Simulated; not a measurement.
## Ag(110) / 4.5 Å vacuum / Ag(110): how long must the leads be?

A convergence test of lead length for Ag(110) / 4.5 Å vacuum / Ag(110).

Main program and level: unnamed code; plane-wave DFT, PBE, PAW files; density and current solved under bias between two reservoirs (Landauer), atoms on ideal sites.

## (1) Set-up

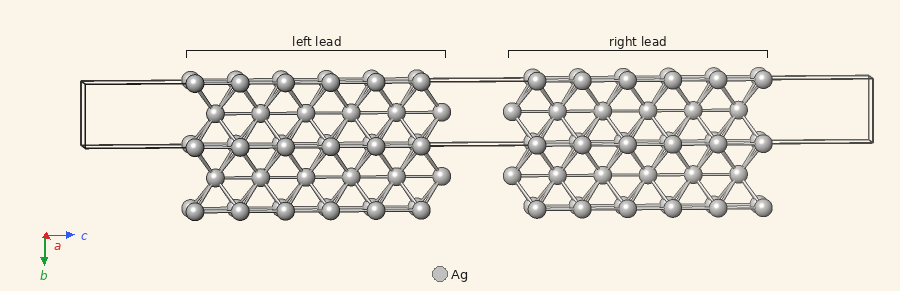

The cell as given, from the side, with the c axis across the page (silver light grey). 1×2×1 cells are drawn. Some periodic images of atoms are drawn too.

The cell holds 24 atoms: 24 Ag. Cell: a = 2.889 Å, b = 4.086 Å, c = 50.283 Å, α = 90.0°, β = 90.0°, γ = 90.0°. It derives from Ag. Regions: left lead, 12 atoms (12 Ag); right lead, 12 atoms (12 Ag). Vacuum lies along c.

## (2) Leads of 15.9 Å

The density is solved on a 7×5 mesh with one point along the slab's normal, since vacuum closes the cell; the transmission takes a finer 14×10 mesh, because tunnelling weighs small parts of the zone. The current is taken at 300 K, and the energy step of 0.036 eV resolves that Fermi function; the density is filled with the wider smearing of 0.1 eV, which the coarser mesh needs. The outer part of each lead acts as a reservoir. Here each lead spans 15.9 Å between its outer planes; longer leads screen the junction better and cost more bands and plane waves.

File input.yaml:

```yaml
crystal:
  lattice:
    - [2.8893797293, 0.0, 0.0]
    - [0.0, 4.0862, 0.0]
    - [0.0, 0.0, 50.2831770221]
  atoms:
    - { symbol: Ag, position: [0.0, 0.0, 0.1392115696] }
    - { symbol: Ag, position: [0.5, 0.5, 0.1679426473] }
    - { symbol: Ag, position: [0.0, 0.0, 0.196673725] }
    - { symbol: Ag, position: [0.5, 0.5, 0.2254048027] }
    - { symbol: Ag, position: [0.0, 0.0, 0.2541358803] }
    - { symbol: Ag, position: [0.5, 0.5, 0.282866958] }
    - { symbol: Ag, position: [0.0, 0.0, 0.3115980357] }
    - { symbol: Ag, position: [0.5, 0.5, 0.3403291134] }
    - { symbol: Ag, position: [0.0, 0.0, 0.369060191] }
    - { symbol: Ag, position: [0.5, 0.5, 0.3977912687] }
    - { symbol: Ag, position: [0.0, 0.0, 0.4265223464] }
    - { symbol: Ag, position: [0.5, 0.5, 0.455253424] }
    - { symbol: Ag, position: [0.5, 0.5, 0.544746576] }
    - { symbol: Ag, position: [0.0, 0.0, 0.5734776536] }
    - { symbol: Ag, position: [0.5, 0.5, 0.6022087313] }
    - { symbol: Ag, position: [0.0, 0.0, 0.630939809] }
    - { symbol: Ag, position: [0.5, 0.5, 0.6596708866] }
    - { symbol: Ag, position: [0.0, 0.0, 0.6884019643] }
    - { symbol: Ag, position: [0.5, 0.5, 0.717133042] }
    - { symbol: Ag, position: [0.0, 0.0, 0.7458641197] }
    - { symbol: Ag, position: [0.5, 0.5, 0.7745951973] }
    - { symbol: Ag, position: [0.0, 0.0, 0.803326275] }
    - { symbol: Ag, position: [0.5, 0.5, 0.8320573527] }
    - { symbol: Ag, position: [0.0, 0.0, 0.8607884304] }
kpoints:
  mp_grid: { grid: [7, 5, 1] }
hamiltonian:
  xc: pbe
scf:
  occupations: { method: fermi_dirac, width: 0.1 }
  max_iter: 80
output:
  current_voltage:
    leads: [[5, 7], [17, 19]]
    bias: [0.5]
    kmesh: [14, 10]
    de: 0.036
    electrode_ends: [11, 12]
  write_potential: true
  write_density: true
  volumetric_format: npy
```

Run with:

```
> dft run input.yaml --threads 4 --pin off --max-ram 15360MiB --backend cpu --events-out ev --progress --plain --runs-dir out
```

Numbers of over 12 decimals in the logs are rounded to 6 here.

The program printed:

```text
Engine: dft, aarch64-unknown-linux-gnu
Pseudopotentials: kind: paw
Pseudopotential: Ag, paw, valence charge 19, recommended cutoff 420 eV (normal), Ag.paw
Functional definition: PBE
  parameter kappa = 0.804
  parameter beta = 0.066725
  exchange = pbe_x(kappa = kappa, mu = beta*pi^2/3)
  correlation = pbe_c(beta = beta)
Crystal: 24 atoms, lattice volume = 593.673 Å³
Basis set: ecut = 420 eV, 11609 PW (Γ)
Bands: 274, of which v1, the nominal top of the filled ones, is band 228 counted from 1 (227 counted from 0)
Symmetry: 8 space group operations
Space group: Pmmm (ITA 47), of the structure as read, at distance tolerance 8.4e-5 Å
k-points: 12 of 35
Non-local potential: Ag, projectors of the file, l = 0: 3, l = 1: 2, l = 2: 2, l = 3: 1
PAW form: soft (Blöchl's): semilocal exchange-correlation on the pseudo side does not see the compensation charge
PAW one-centre angular grid: Ag, 590 points (default); XC on 64 Gauss nodes
Initial density: superposition of atomic densities (neutral atoms: chi_scale 0, normalization atom), corrected by the library's trained network
Initial wavefunctions: pseudopotential atomic-orbital guess
Functional: x = pbe(κ = 0.804, μ = 0.219515), c = pbe(β = 0.066725)
SCF iter   1: F=—  HF=-182170.710882 eV  |F-HF|=—  |Δ(HF+E_count)|=         —  Δρ=1.37e-3  dr2=5.57e-1  ethr=1.77e-3  ⟨swp⟩=5.2  Hψ=11245  notcnv=0  defer=307
preconditioner: auto → LDOS  [metal: Δε(μ)=0.036 eV  Ē_g=9.952 eV  σ=0.100 eV  W_gap=0.09  n_scr=152 (ndim 8)  ℏωp=24.8 eV  f_vac=0.284  D(μ)=7.42/eV (n_scr^D=24)  β→1.0]
SCF iter   2: F=—  HF=-182170.707220 eV  |F-HF|=—  |Δ(HF+E_count)|=   3.66e-3  Δρ=7.34e-4  dr2=1.72e-2  ethr=1.22e-4  ⟨swp⟩=1.8  Hψ=4394  notcnv=0  defer=315
SCF iter   3: F=—  HF=-182170.707543 eV  |F-HF|=—  |Δ(HF+E_count)|=   3.23e-4  Δρ=7.39e-4  dr2=5.78e-3  ethr=3.76e-6  ⟨swp⟩=2.0  Hψ=4594  notcnv=0  defer=315
SCF iter   4: F=—  HF=-182170.706376 eV  |F-HF|=—  |Δ(HF+E_count)|=   1.17e-3  Δρ=1.67e-4  dr2=2.20e-4  ethr=1.27e-6  ⟨swp⟩=2.0  Hψ=4620  notcnv=0  defer=315
SCF iter   5: F=—  HF=-182170.706378 eV  |F-HF|=—  |Δ(HF+E_count)|=   2.90e-6  Δρ=3.42e-5  dr2=1.07e-5  ethr=4.82e-8  ⟨swp⟩=3.1  Hψ=5917  notcnv=0  defer=315
SCF iter   6: F=—  HF=-182170.706468 eV  |F-HF|=—  |Δ(HF+E_count)|=   8.92e-5  Δρ=1.23e-5  dr2=1.85e-6  ethr=2.35e-9  ⟨swp⟩=2.2  Hψ=4879  notcnv=0  defer=315
SCF iter   7: F=—  HF=-182170.706468 eV  |F-HF|=—  |Δ(HF+E_count)|=   1.80e-7  Δρ=5.98e-6  dr2=3.90e-7  ethr=4.06e-10  ⟨swp⟩=2.0  Hψ=4573  notcnv=0  defer=315
SCF iter   8: F=-182170.706468 eV  HF=-182170.706468 eV  |F-HF|=6.87e-8  |Δ(HF+E_count)|=   1.67e-8  Δρ=2.85e-6  dr2=9.22e-8  ethr=2.19e-11  ⟨swp⟩=12.8  Hψ=14416  notcnv=0
SCF 1 converged in 8 iterations: F = -182170.706468 eV  dr2 = 9.22e-8
  greatest PAW one-centre occupation: 1.000 electrons in one spin orbital (limit 2), on the Ag atom at site 16 (counted from 0), in its partial waves of l = 0
bias +0 V, iteration  1: dr2 5.12e-2 eV, mean Fermi level 10.7074 eV
bias +0 V, iteration  2: dr2 1.27e-2 eV, mean Fermi level 10.6997 eV
bias +0 V, iteration  3: dr2 2.01e-3 eV, mean Fermi level 10.7015 eV
bias +0 V, iteration  4: dr2 1.60e-4 eV, mean Fermi level 10.7015 eV
bias +0 V, iteration  5: dr2 1.26e-5 eV, mean Fermi level 10.7018 eV
bias +0 V, iteration  6: dr2 1.07e-6 eV, mean Fermi level 10.7018 eV
bias +0 V, iteration  7: dr2 1.43e-7 eV, mean Fermi level 10.7018 eV
bias +0 V, iteration  8: dr2 1.91e-8 eV, mean Fermi level 10.7018 eV
bias +0.5 V, iteration  1: dr2 2.59e1 eV, mean Fermi level 10.7091 eV
bias +0.5 V, iteration  2: dr2 3.64e0 eV, mean Fermi level 10.7039 eV
bias +0.5 V, iteration  3: dr2 5.04e-3 eV, mean Fermi level 10.7045 eV
bias +0.5 V, iteration  4: dr2 3.67e-4 eV, mean Fermi level 10.7034 eV
bias +0.5 V, iteration  5: dr2 5.92e-5 eV, mean Fermi level 10.7038 eV
bias +0.5 V, iteration  6: dr2 3.61e-6 eV, mean Fermi level 10.7037 eV
bias +0.5 V, iteration  7: dr2 3.48e-7 eV, mean Fermi level 10.7037 eV
bias +0.5 V, iteration  8: dr2 4.62e-8 eV, mean Fermi level 10.7037 eV
transmission: 124 of 1200 steps passed
transmission: 241 of 1200 steps passed
[...]
transmission: 1200 of 1200 steps passed
WARN: The output density's exchange-correlation potential varies sharply where the density is thin. Do not read a vacuum level from v_tot or v_xc, or from such a field of the output density. On a cell that repeats whose density bears no net charge and no dipole along the vacuum's axis use v_es (v_loc + v_h of the components); under efield.dipole_correction with no amplitude use v_es + v_field, which holds any externa [...]
SCF converged after 8 iterations
Free energy (F): -182170.706468 eV
Harris-Foulkes:  -182170.706468 eV  (|F-HF|=6.87e-8)
Internal energy: -182170.470534 eV  (E = F + TS)
E sigma→0 (E₀):  -182170.588501 eV
Entropy (-TS):   -0.235934 eV (-9.831 meV/atom)
Fermi energy:    10.691747 eV
--- Per-component energies (eV) ---
  E_band       = -8633.156329
  E_kinetic    = 12659.098300
  E_local      = -735151.343101  (includes V_loc(G=0)·N_el)
  E_nonlocal   = 1921.669771
  E_hartree    = 363726.873985
  E_xc         = -4435.146514
  E_vxc        = -5634.959693  (∫ρ·V_xc dr)
  E_paw        = -93651.073101  (= ΣΔE_a)
  E_vpaw       = -9881.404219  (= ΣTr[D̂ρ^β])
  E_aug_tail   = 0.007837  (compensation charges beyond the density's cutoff)
  E_ewald      = 272759.442288
  E_smearing   = -0.235934  (= −TS)
  E_closure    = -0.000000  (closes the sum)
  Σ components = -182170.706468   (vs F -182170.706468, Δ=0.00e0)
--- Band table (eV; the first three rows and the last of 12) ---
  k-point 0: bands = [... 224 lower, 8.0517, 8.1493, 8.9403, 9.1190, 10.0449, 10.3293, 11.3042, 11.6976, ... 42 higher]
  k-point 1: bands = [... 224 lower, 8.0132, 8.0924, 9.0310, 9.1931, 10.2134, 10.4869, 10.5467, 10.5499, ... 42 higher]
  k-point 2: bands = [... 224 lower, 8.0675, 8.0758, 8.4424, 8.4676, 8.7405, 8.7616, 9.2610, 9.2835, ... 42 higher]
  k-point 11: bands = [... 224 lower, 11.7196, 11.7336, 11.8887, 11.9305, 12.6359, 12.6624, 12.8413, 12.9200, ... 42 higher]
--- Current–voltage curve ---
  leads      : [5, 7] from 7.00 to 22.89 and [17, 19] from 27.39 to 43.28 Å, reservoirs outside 16.89 and 33.39
  electrodes : end at 22.89 and 27.39 Å
  density    : 294 bands, filled at a thermal energy of 1.000e-1 eV; current at 300 K
  bias (V)   current (A)   every other point   every other energy   edges, levels   drop (V)   electrons moved   misfit (meV)   iterations
        +0      0.0000e0            0.0000e0             0.0000e0        0.0000e0     +0.000            0.00e0          271.2   8
      +0.5     5.9283e-6           5.7948e-6            5.9282e-6      2.6891e-10     +0.454           1.22e-2          276.6   8
  At 0 V the conductance is 1.2267e-5 S, 1.0390e14 S/m².
```

Run time: 7.7 min. Hardware: 4 threads of Arm Neoverse V2, shared host; peak memory 4.8 GiB; 29 min of CPU time.

The column dr2 measures how far the density is from self-consistency, as an energy; F and HF (Harris–Foulkes) agree once it is small.

The run finished; it serves as a test, and its numbers are not taken as the result.

## (3) Leads of 23.1 Å

System of this step: Ag(110) / 4.5 Å vacuum / Ag(110). The cell holds 34 atoms: 34 Ag. Cell: a = 2.889 Å, b = 4.086 Å, c = 64.730 Å, α = 90.0°, β = 90.0°, γ = 90.0°. It derives from Ag. Regions: left lead, 17 atoms (17 Ag); right lead, 17 atoms (17 Ag). Vacuum lies along c.

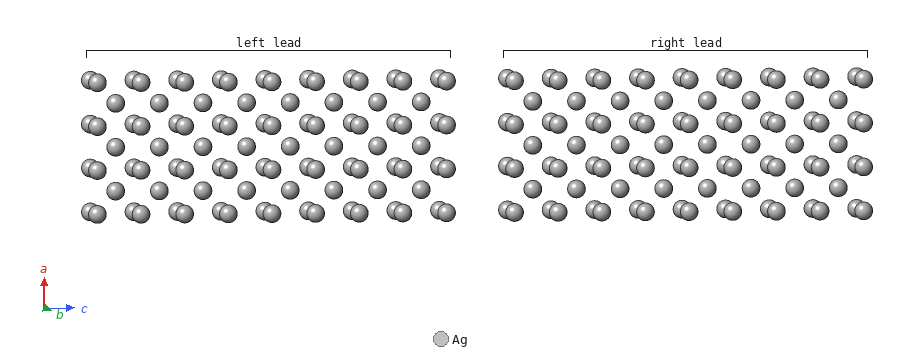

The cell of this step (silver light grey). 3×1×1 cells are drawn. Some periodic images of atoms are drawn too.

File input.yaml:

```yaml
crystal:
  lattice:
    - [2.8893797293, 0.0, 0.0]
    - [0.0, 4.0862, 0.0]
    - [0.0, 0.0, 64.7300756686]
  atoms:
    - { symbol: Ag, position: [0.0, 0.0, 0.1081413845] }
    - { symbol: Ag, position: [0.5, 0.5, 0.1304600648] }
    - { symbol: Ag, position: [0.0, 0.0, 0.1527787451] }
    - { symbol: Ag, position: [0.5, 0.5, 0.1750974254] }
    - { symbol: Ag, position: [0.0, 0.0, 0.1974161057] }
    - { symbol: Ag, position: [0.5, 0.5, 0.219734786] }
    - { symbol: Ag, position: [0.0, 0.0, 0.2420534663] }
    - { symbol: Ag, position: [0.5, 0.5, 0.2643721466] }
    - { symbol: Ag, position: [0.0, 0.0, 0.2866908269] }
    - { symbol: Ag, position: [0.5, 0.5, 0.3090095072] }
    - { symbol: Ag, position: [0.0, 0.0, 0.3313281875] }
    - { symbol: Ag, position: [0.5, 0.5, 0.3536468678] }
    - { symbol: Ag, position: [0.0, 0.0, 0.3759655481] }
    - { symbol: Ag, position: [0.5, 0.5, 0.3982842284] }
    - { symbol: Ag, position: [0.0, 0.0, 0.4206029087] }
    - { symbol: Ag, position: [0.5, 0.5, 0.442921589] }
    - { symbol: Ag, position: [0.0, 0.0, 0.4652402693] }
    - { symbol: Ag, position: [0.0, 0.0, 0.5347597307] }
    - { symbol: Ag, position: [0.5, 0.5, 0.557078411] }
    - { symbol: Ag, position: [0.0, 0.0, 0.5793970913] }
    - { symbol: Ag, position: [0.5, 0.5, 0.6017157716] }
    - { symbol: Ag, position: [0.0, 0.0, 0.6240344519] }
    - { symbol: Ag, position: [0.5, 0.5, 0.6463531322] }
    - { symbol: Ag, position: [0.0, 0.0, 0.6686718125] }
    - { symbol: Ag, position: [0.5, 0.5, 0.6909904928] }
    - { symbol: Ag, position: [0.0, 0.0, 0.7133091731] }
    - { symbol: Ag, position: [0.5, 0.5, 0.7356278534] }
    - { symbol: Ag, position: [0.0, 0.0, 0.7579465337] }
    - { symbol: Ag, position: [0.5, 0.5, 0.780265214] }
    - { symbol: Ag, position: [0.0, 0.0, 0.8025838943] }
    - { symbol: Ag, position: [0.5, 0.5, 0.8249025746] }
    - { symbol: Ag, position: [0.0, 0.0, 0.8472212549] }
    - { symbol: Ag, position: [0.5, 0.5, 0.8695399352] }
    - { symbol: Ag, position: [0.0, 0.0, 0.8918586155] }
kpoints:
  mp_grid: { grid: [7, 5, 1] }
hamiltonian:
  xc: pbe
scf:
  occupations: { method: fermi_dirac, width: 0.1 }
  max_iter: 80
output:
  current_voltage:
    leads: [[7, 9], [24, 26]]
    bias: [0.5]
    kmesh: [14, 10]
    de: 0.036
    electrode_ends: [16, 17]
  write_potential: true
  write_density: true
  volumetric_format: npy
```

The program printed:

```text
[...]
Crystal: 34 atoms, lattice volume = 764.241 Å³
Basis set: ecut = 420 eV, 14933 PW (Γ)
Bands: 388, of which v1, the nominal top of the filled ones, is band 323 counted from 1 (322 counted from 0)
Symmetry: 8 space group operations
[...]
k-points: 12 of 35
[...]
SCF iter   1: F=—  HF=-258076.323259 eV  |F-HF|=—  |Δ(HF+E_count)|=         —  Δρ=1.37e-3  dr2=1.09e0  ethr=1.77e-3  ⟨swp⟩=5.1  Hψ=15125  notcnv=0  defer=436
[...]
SCF iter   8: F=-258076.294216 eV  HF=-258076.294216 eV  |F-HF|=1.04e-8  |Δ(HF+E_count)|=   6.36e-8  Δρ=1.33e-6  dr2=2.40e-8  ethr=1.55e-11  ⟨swp⟩=13.2  Hψ=20754  notcnv=0
SCF 1 converged in 8 iterations: F = -258076.294216 eV  dr2 = 2.40e-8
[...]
bias +0 V, iteration  1: dr2 4.22e-2 eV, mean Fermi level 12.2213 eV
bias +0 V, iteration  2: dr2 1.00e-2 eV, mean Fermi level 12.2168 eV
bias +0 V, iteration  3: dr2 3.97e-4 eV, mean Fermi level 12.2195 eV
bias +0 V, iteration  4: dr2 2.34e-5 eV, mean Fermi level 12.2205 eV
bias +0 V, iteration  5: dr2 2.39e-6 eV, mean Fermi level 12.2209 eV
bias +0 V, iteration  6: dr2 1.15e-7 eV, mean Fermi level 12.2211 eV
bias +0 V, iteration  7: dr2 2.21e-8 eV, mean Fermi level 12.2211 eV
bias +0.5 V, iteration  1: dr2 4.89e1 eV, mean Fermi level 12.2085 eV
bias +0.5 V, iteration  2: dr2 5.25e0 eV, mean Fermi level 12.2142 eV
bias +0.5 V, iteration  3: dr2 8.74e-2 eV, mean Fermi level 12.2204 eV
bias +0.5 V, iteration  4: dr2 1.30e-3 eV, mean Fermi level 12.2204 eV
bias +0.5 V, iteration  5: dr2 7.14e-5 eV, mean Fermi level 12.2207 eV
bias +0.5 V, iteration  6: dr2 1.59e-5 eV, mean Fermi level 12.2207 eV
bias +0.5 V, iteration  7: dr2 1.68e-6 eV, mean Fermi level 12.2207 eV
bias +0.5 V, iteration  8: dr2 4.70e-7 eV, mean Fermi level 12.2207 eV
bias +0.5 V, iteration  9: dr2 6.25e-8 eV, mean Fermi level 12.2207 eV
transmission: 136 of 1344 steps passed
transmission: 276 of 1344 steps passed
[...]
transmission: 1344 of 1344 steps passed
[...]
SCF converged after 8 iterations
Free energy (F): -258076.294216 eV
[...]
Internal energy: -258076.044782 eV  (E = F + TS)
E sigma→0 (E₀):  -258076.169499 eV
Entropy (-TS):   -0.249435 eV (-7.336 meV/atom)
Fermi energy:    12.213176 eV
[...]
--- Band table (eV; the first three rows and the last of 12) ---
  k-point 0: bands = [... 319 lower, 9.7363, 10.3234, 10.4476, 11.1235, 11.3057, 12.0236, 12.2703, 13.0138, ... 61 higher]
  k-point 1: bands = [... 319 lower, 9.6707, 10.3649, 10.4746, 11.2370, 11.4081, 11.9302, 11.9321, 12.1634, ... 61 higher]
  k-point 2: bands = [... 319 lower, 9.4659, 9.8293, 9.8365, 10.0449, 10.0686, 10.3239, 10.3359, 10.7002, ... 61 higher]
  k-point 11: bands = [... 319 lower, 13.1059, 13.4073, 13.4178, 13.7508, 13.7920, 14.0948, 14.1101, 14.4526, ... 61 higher]
--- Current–voltage curve ---
[...]
electrodes : end at 30.12 and 34.62 Å
  density    : 405 bands, filled at a thermal energy of 1.000e-1 eV; current at 300 K
[...]
At 0 V the conductance is 1.2050e-5 S, 1.0206e14 S/m².
```

Wall time 14 min (4 threads); peak memory 8.1 GiB.

This step gave:

* free energy: -258076.2942 eV
* energy at zero smearing: -258076.1695 eV
* Fermi energy: 12.21 eV
* conductance at 0 V: 1.02e14 S/m²
* conductance at 0 V per cell: 0.1555 G₀
* current at 0.5 V: 5.83e-6 A
* voltage drop at 0.5 V: 0.4546 V
* cell area: 11.81 Å²
* I/V at the lowest positive bias, per cell: 0.1505 G₀

Cell area 11.807 Å². Table of current through one cell, I by bias:

```tsv
bias (V)	current through one cell, I (μA)
0.000	0
0.500	5.83
```

Curves for up to five of the biases; the window between the two Fermi levels is ±V/2. Transmission per spin, zone mean against energy, zero at the mean Fermi level; read off at these points:

```tsv
energy (eV)	0 V	0.5 V
-0.540	-	0.112
-0.468	-	0.116
-0.396	-	0.127
-0.360	-	0.129
-0.288	0.118	0.116
-0.216	0.136	0.127
-0.144	0.147	0.137
-0.108	0.137	0.134
-0.036	0.148	0.144
0.000	0.155	0.151
0.036	0.161	0.156
0.108	0.163	0.176
0.144	0.170	0.162
0.216	0.174	0.168
0.288	0.183	0.184
0.360	-	0.183
0.396	-	0.192
0.468	-	0.195
0.540	-	0.204
```

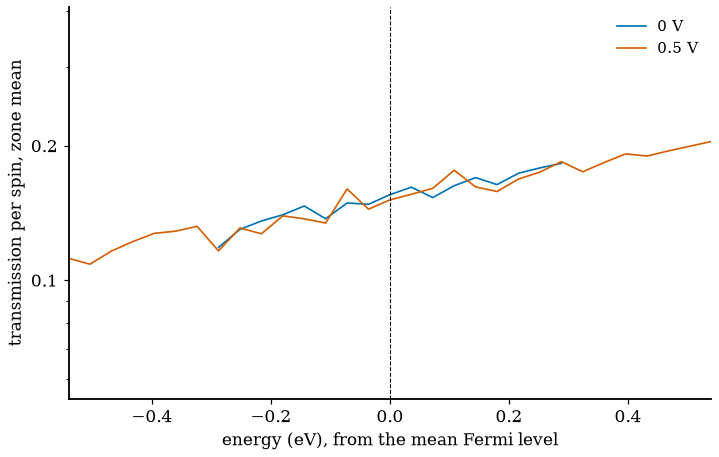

Transmission per spin, zone mean, plotted against energy.

Table of open channels of the leads at 0 V, zone mean by energy, zero at the Fermi level:

```tsv
energy (eV)	channels left	channels right
-0.288	1.34	1.34
-0.252	1.36	1.36
-0.216	1.36	1.36
-0.180	1.39	1.39
-0.144	1.45	1.45
-0.108	1.39	1.39
-0.072	1.42	1.42
-0.036	1.41	1.41
0.000	1.42	1.42
0.036	1.42	1.42
0.072	1.39	1.39
0.108	1.42	1.42
0.144	1.42	1.42
0.180	1.39	1.39
0.216	1.42	1.42
0.252	1.42	1.42
0.288	1.42	1.42
```

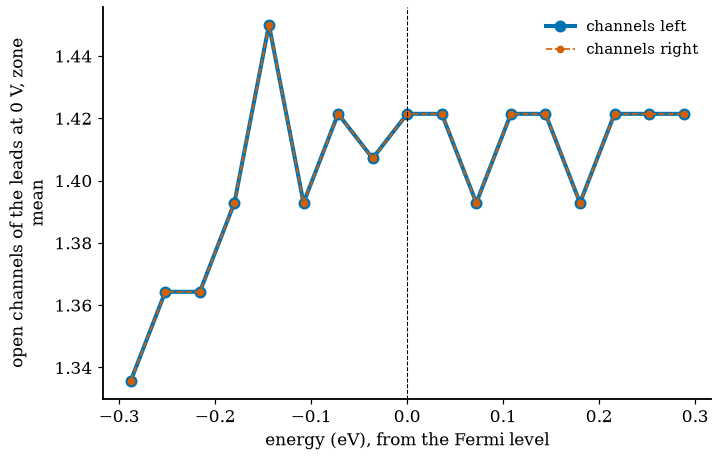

Open channels of the leads at 0 V, zone mean against energy.

Table of Hartree potential energy less that at 0 V, planar mean, 0.5 V by z:

```tsv
z (Å)	Hartree potential energy less that at 0 V, planar mean, 0.5 V (eV)
5	0.212
10	0.242
15	0.232
20	0.231
25	0.228
30	0.226
35	-0.209
40	-0.226
45	-0.230
50	-0.235
55	-0.244
60	-0.210
```

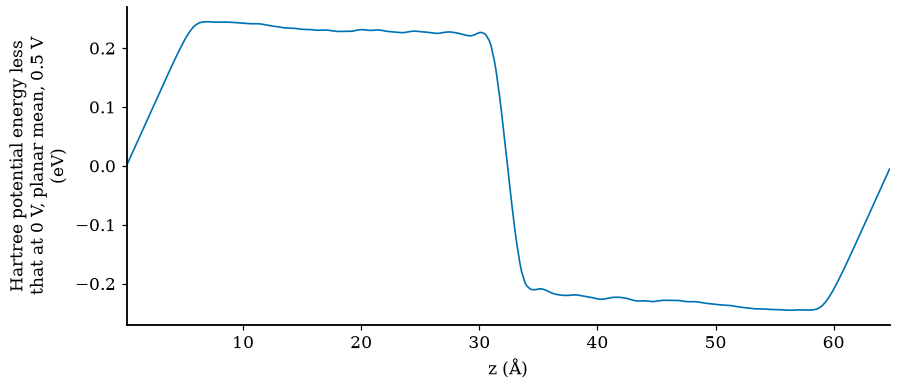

Hartree potential energy less that at 0 V, planar mean, 0.5 V, plotted against z.

The biased cycles converged, and the potential of a lead differs from one period to the next by at most 69 meV, more than the few hundredths of an eV wanted.

(Continued in part 2 of 2.)

[Logs are printed without paths, hosts, clocks, repeated set-up lines and the standing remarks that a program may print on its own settings, such as how far it seeks lower states.]

[Hosts, paths, dates, database ids (printed as entryN), source tags and the programs' standing remarks are cut or masked in the printed files.]
